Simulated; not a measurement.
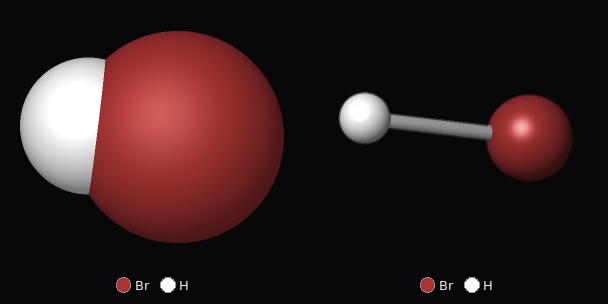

The same structure drawn twice, from different directions.

The geometry was computed by an optimisation with PBE0-D4/def2-TZVP.

What does the picture show?

Formula HBr. The point group is C∞v.

Time and hardware: the PBE0-D4/def2-TZVP relaxation behind this (2 atoms in its input) took 0.75 s on 4 threads (processor not recorded). The program was a development build.
